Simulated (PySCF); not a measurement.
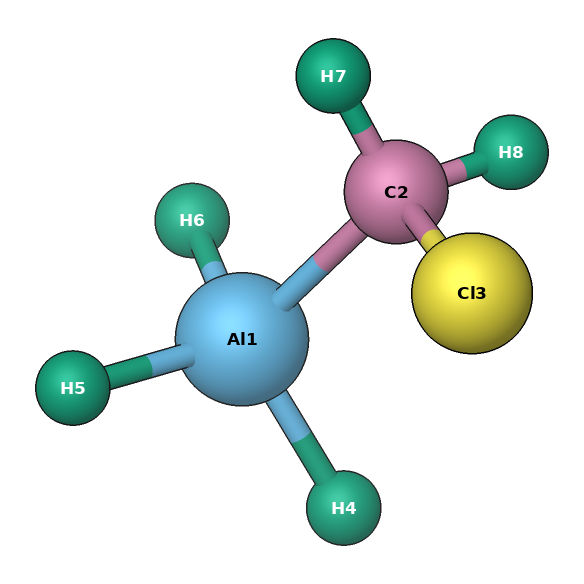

The atoms are numbered. State: charge −1, singlet. Computed geometry: PBE0-D3(BJ)/def2-SVP optimisation. No frequency run is at hand to confirm it as a minimum.

Give these bond angles: C2–Al1–H4, C2–Al1–H5, C2–Al1–H6, H4–Al1–H5, H4–Al1–H6, H5–Al1–H6, Al1–C2–Cl3, Al1–C2–H7, Al1–C2–H8, Cl3–C2–H7, Cl3–C2–H8, H7–C2–H8.

```json
{"angle": "C2–Al1–H4", "degrees": "109.9"}
{"angle": "C2–Al1–H5", "degrees": "109.5"}
{"angle": "C2–Al1–H6", "degrees": "104.8"}
{"angle": "H4–Al1–H5", "degrees": "111.5"}
{"angle": "H4–Al1–H6", "degrees": "110.4"}
{"angle": "H5–Al1–H6", "degrees": "110.5"}
{"angle": "Al1–C2–Cl3", "degrees": "114.3"}
{"angle": "Al1–C2–H7", "degrees": "112.4"}
{"angle": "Al1–C2–H8", "degrees": "112.9"}
{"angle": "Cl3–C2–H7", "degrees": "104.8"}
{"angle": "Cl3–C2–H8", "degrees": "104.9"}
{"angle": "H7–C2–H8", "degrees": "106.7"}
```

The PBE0-D3(BJ)/def2-SVP geometry optimisation behind this (8 atoms in its input) took 11 s (wall time) on one thread (processor not recorded).
